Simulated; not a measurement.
**LaN: single-point calculation**

System: LaN (F-43m, 2 atoms in the cell).
Method: DFT PBE, scalar-relativistic, plane waves, PAW, no spin polarisation.

The structure was built on a prototype by a generator; it need not be a known phase. Figures and captions count atoms from 1; the log counts them from 0 in places.

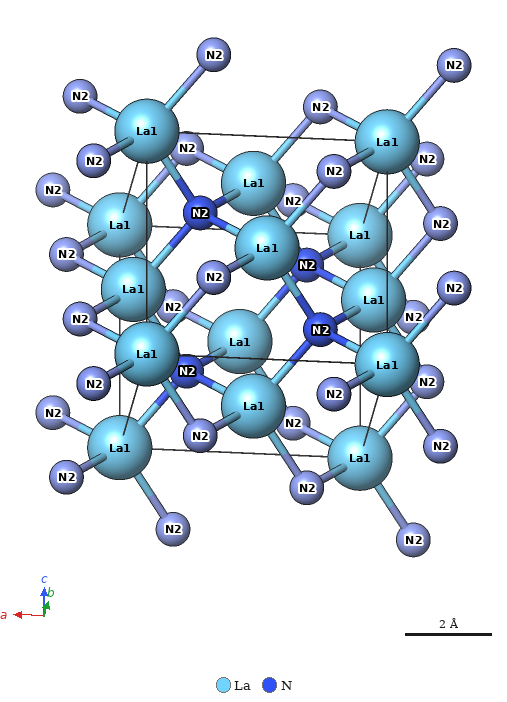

**Figure 1.** The structure (ball-and-stick view of the cell 4 times as large as that of the calculation, set on its symmetry axes, seen at an oblique angle; neighbours outside the cell are drawn fainter; atoms are numbered from 1 in the order of the input). An atom can appear more than once, as a periodic image. Near neighbours in the periodic cell (some may lie outside the picture): La has 4 N at 2.44 Å; N has 4 La at 2.44 Å.

## Input
```yaml
crystal:
  lattice:
    - [0.0, 2.8134047678, 2.8134047678]
    - [2.8134047678, 0.0, 2.8134047678]
    - [2.8134047678, 2.8134047678, 0.0]
  atoms:
    - { symbol: La, position: [0.0, 0.0, 0.0] }
    - { symbol: "N", position: [0.25, 0.25, 0.25] }
basis:
  ecutwfc: 420
  ecutrho_ratio: 4
kpoints:
  mp_grid: { grid: [10, 10, 10] }
hamiltonian:
  xc: pbe
scf:
  occupations: { method: gaussian, width: 0.05 }
output:
  forces: true
  stress: true
  eigenvalues: true
```

Run on 4 threads of Arm Neoverse V2, 112 GiB of memory available, shared host.

Launched with:
```bash
dft run input.yaml --threads 4 --pin off --max-ram 9216MiB --backend cpu --events-out ev --progress --plain --runs-dir out
```

## Log
```
Engine: dft, aarch64-unknown-linux-gnu
Pseudopotentials: kind: paw
Pseudopotential: La, paw, valence charge 11, recommended cutoff 420 eV (normal), La.paw
Pseudopotential: N, paw, valence charge 5, recommended cutoff 420 eV (normal), N.paw
Functional definition: PBE
  parameter kappa = 0.804
  parameter beta = 0.06672455060314922
  exchange = pbe_x(kappa = kappa, mu = beta*pi^2/3)
  correlation = pbe_c(beta = beta)
Crystal: 2 atoms, lattice volume = 44.538 Å³
Basis set: ecut = 420 eV, 893 PW (Γ), exchange–correlation on 54×54×54 points (8 copies of the dense FFT grid, shifted against one another)
Bands: 12, of which v1, the nominal top of the filled ones, is band 8 counted from 1 (7 counted from 0)
Symmetry: 24 space group operations
Space group: F-43m (ITA 216), of the structure as read, at distance tolerance 3.5e-5 Å
k-points: 47 of 1000 (time reversal used)
Non-local potential: La, projectors of the file, l = 0: 3, l = 1: 2, l = 2: 2, l = 3: 3
Non-local potential: N, projectors of the file, l = 0: 2, l = 1: 2, l = 2: 1
PAW form: soft (Blöchl's): semilocal exchange-correlation on the pseudo side does not see the compensation charge
PAW one-centre angular grid: La, 590 points (default); XC on 64 Gauss nodes
PAW one-centre angular grid: N, 110 points (default); XC on 64 Gauss nodes
Initial density: superposition of atomic densities (neutral atoms: chi_scale 0, normalization atom), corrected by the library's trained network
Initial wavefunctions: pseudopotential atomic-orbital guess
Functional: x = pbe(κ = 0.804, μ = 0.2195149727645171), c = pbe(β = 0.06672455060314922)
SCF iter   1: F=—  HF=-6636.563790 eV  |F-HF|=—  |Δ(HF+E_count)|=         —  Δρ=3.86e-3  dr2=8.80e-3  ethr=1.77e-3  ⟨swp⟩=4.0  Hψ=2749  notcnv=0
preconditioner: auto → none  [insulator: Δε(μ)=1.195 eV  Ē_g=11.770 eV  σ=0.050 eV  W_gap=1.00  n_scr=14 (ndim 8)  ℏωp=20.8 eV  f_vac=0.000  D(μ)=0.00/eV (n_scr^D=0)  ε∞_Penn≈4.1]
SCF iter   2: F=—  HF=-6636.565311 eV  |F-HF|=—  |Δ(HF+E_count)|=   1.52e-3  Δρ=4.90e-3  dr2=1.20e-2  ethr=5.50e-5  ⟨swp⟩=2.7  Hψ=1474  notcnv=0
SCF iter   3: F=—  HF=-6636.563223 eV  |F-HF|=—  |Δ(HF+E_count)|=   2.09e-3  Δρ=9.97e-4  dr2=3.86e-4  ethr=5.50e-5  ⟨swp⟩=2.0  Hψ=940  notcnv=0
SCF iter   4: F=—  HF=-6636.563471 eV  |F-HF|=—  |Δ(HF+E_count)|=   2.48e-4  Δρ=1.61e-4  dr2=1.17e-5  ethr=2.41e-6  ⟨swp⟩=2.0  Hψ=750  notcnv=0
SCF iter   5: F=—  HF=-6636.563494 eV  |F-HF|=—  |Δ(HF+E_count)|=   2.31e-5  Δρ=4.50e-5  dr2=4.58e-7  ethr=7.34e-8  ⟨swp⟩=2.7  Hψ=938  notcnv=0
SCF iter   6: F=-6636.563495 eV  HF=-6636.563495 eV  |F-HF|=4.03e-9  |Δ(HF+E_count)|=   7.88e-7  Δρ=8.11e-6  dr2=2.59e-8  ethr=6.25e-10  ⟨swp⟩=7.0  Hψ=2949  notcnv=0
SCF 1 converged in 6 iterations: F = -6636.563495 eV  dr2 = 2.59e-8
  greatest PAW one-centre occupation: 0.972 electrons in one spin orbital (limit 2), on the La atom at site 0 (counted from 0), in its partial waves of l = 0
```

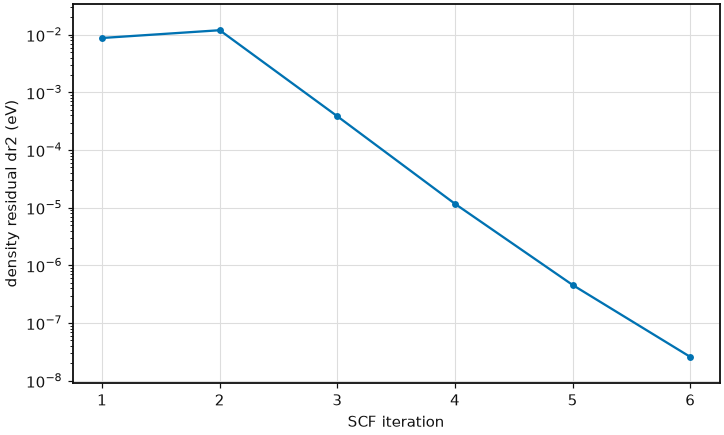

**Figure 2.** Convergence of the self-consistent field: density residual dr2 against the SCF iteration. The residual falls almost steadily, with no more than small rises.

```
SCF converged after 6 iterations
Free energy (F): -6636.563495 eV
Harris-Foulkes:  -6636.563495 eV  (|F-HF|=4.03e-9)
Internal energy: -6636.563495 eV  (E = F + TS)
E sigma→0 (E₀):  -6636.563495 eV
Fermi energy:    9.671657 eV
--- Per-component energies (eV) ---
  E_band       = -33.576128
  E_kinetic    = 322.062354
  E_local      = -584.352926  (includes V_loc(G=0)·N_el)
  E_nonlocal   = 141.608547
  E_hartree    = 197.067425
  E_xc         = -200.113035
  E_vxc        = -224.744038  (∫ρ·V_xc dr)
  E_paw        = -5543.440066  (= ΣΔE_a)
  E_vpaw       = -82.282471  (= ΣTr[D̂ρ^β])
  E_aug_tail   = 0.000090  (compensation charges beyond the density's cutoff)
  E_ewald      = -969.395885
  E_smearing   = -0.000000  (= −TS)
  E_closure    = -0.000000  (closes the sum)
  Σ components = -6636.563495   (vs F -6636.563495, Δ=0.00e0)
--- Forces (eV/Å), atoms counted from 1 ---
  atom   1  La     0.00000000     0.00000000    -0.00000000
  atom   2  N     -0.00000000     0.00000000     0.00000000
  max |Σ_I F_I| component: 4.07e-16 eV/Å
--- Stress (GPa, compression-positive) ---
       -0.631505      -0.000000      -0.000000
        0.000000      -0.631505       0.000000
       -0.000000       0.000000      -0.631505
  P = ⅓ Tr σ = -0.6315 GPa (-6.315 kbar)
--- Band table (eV; the first three rows and the last of 47) ---
  k-point 0: bands = ["-21.8118", "-5.1796", "-5.1796", "-5.1796", "-2.4812", "7.1831", "7.1831", "7.1831", "10.2523", "12.8243", "12.8243", "12.8243"]
  k-point 1: bands = ["-21.7993", "-5.4146", "-5.1958", "-5.1958", "-2.2859", "7.1523", "7.2491", "7.2491", "10.5754", "12.7940", "12.7940", "12.7976"]
  k-point 2: bands = ["-21.7663", "-5.9126", "-5.2378", "-5.2378", "-1.9083", "7.2378", "7.4122", "7.4122", "11.2159", "12.7255", "12.7255", "12.7608"]
  k-point 46: bands = ["-21.6335", "-6.8306", "-5.8277", "-5.6229", "-0.8387", "7.4635", "8.2551", "8.8899", "11.4211", "12.3911", "12.8891", "12.9934"]
```

## Key numbers

```json
{"quantity": "outcome", "value": "converged"}
{"quantity": "space group (tolerance 0.01 Å)", "value": "F-43m (216)"}
{"quantity": "electrons treated", "value": "16"}
{"quantity": "free energy", "value": "−6636.5635 eV"}
{"quantity": "Fermi energy", "value": "9.672 eV"}
{"quantity": "gap on the k-point mesh", "value": "1.17 eV"}
{"quantity": "pressure", "value": "−0.63 GPa"}
{"quantity": "largest force (length of the vector)", "value": "under 0.001 eV/Å"}
{"quantity": "wall time", "value": "1.2 s (CPU time 3.6 s)"}
{"quantity": "peak memory", "value": "0.34 GiB"}
```
